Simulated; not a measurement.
# Bond angles in 50SiO₂–25CaO–25Al₂O₃ (mol %) glass

A 50SiO₂–25CaO–25Al₂O₃ (mol %) glass at 2.75 g/cm³. 78 atoms were melted at 4000 K with the pair potential of Pedone and co-workers (2006) and cooled to 300 K at 60 K/ps. After that cell and atoms were relaxed with PBE.

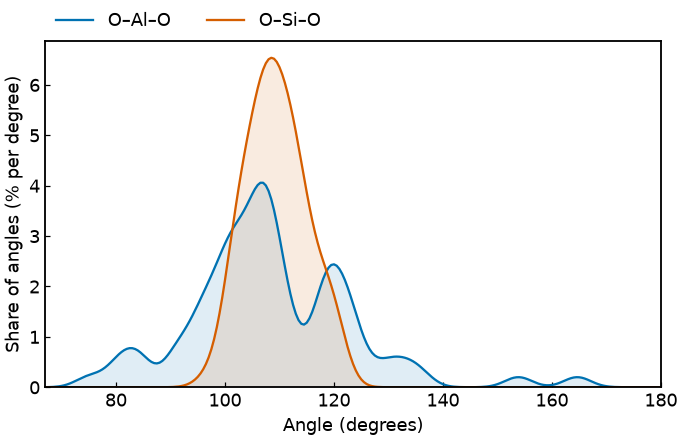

The O–Al–O angles average 108.4° with a standard deviation of 15.0°; 10 of the 12 Al atoms have four neighbours and 2 five, counted to 2.4 Å. The O–Si–O angles average 109.4° with a standard deviation of 5.4°; nearly all Si atoms have four neighbours. Real glass of this kind has fewer aluminium atoms without exactly four oxygens; some of these come from the fast quench. The curves are smoothed by 2.5°.

Values given without a source come from calculations.

Cost of the run (cell relaxation, PBE, CaAl2Si2O8, 78 atoms, k-mesh 1×1×1, cutoff 420 eV): 72 s of wall time on 8 threads of Arm Neoverse V2, shared host.
